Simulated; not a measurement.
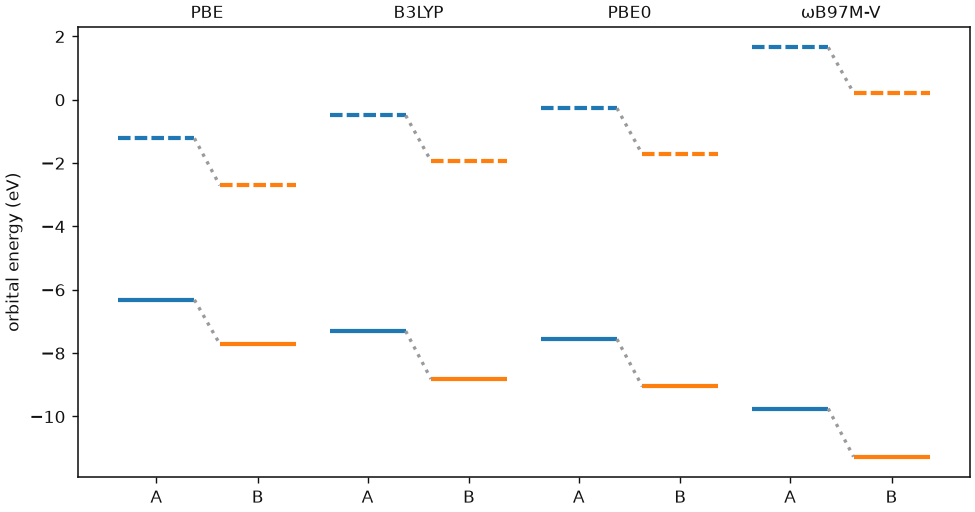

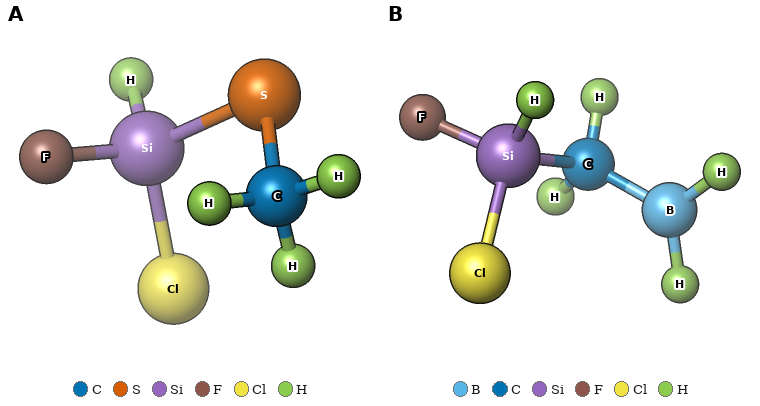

One change: A, CH₄ClFSSi (SMILES CS[Si@H](F)Cl), becomes B, CH₅BClFSi (SMILES BC[Si@@H](F)Cl). CH₃S (bound through S) on Si is replaced by CH₄B (bound through C). HOMO (solid) and LUMO (dashed) computed in def2-TZVPP at PBE0-D4/def2-TZVP geometries, both minima by their frequencies, gas phase. Empty levels above zero depend strongly on the basis.

> What does the change do to HOMO and LUMO?

PBE: the HOMO falls by 1.40 eV, the LUMO falls by 1.49 eV, and the separation goes from 5.10 to 5.01 eV. B3LYP: the HOMO falls by 1.51 eV, the LUMO falls by 1.44 eV, and the separation goes from 6.81 to 6.88 eV. PBE0: the HOMO falls by 1.49 eV, the LUMO falls by 1.46 eV, and the separation goes from 7.29 to 7.33 eV. ωB97M-V: the HOMO falls by 1.52 eV, the LUMO falls by 1.43 eV, and the separation goes from 11.40 to 11.49 eV.

> Do the functionals agree on the effect?

They agree on the direction for both levels; the HOMO shift lies between −1.52 and −1.40 eV and the LUMO shift between −1.49 and −1.43 eV, while the separations themselves differ by up to 6.5 eV between functionals.

Known limits of this run: one conformer of each flexible molecule.
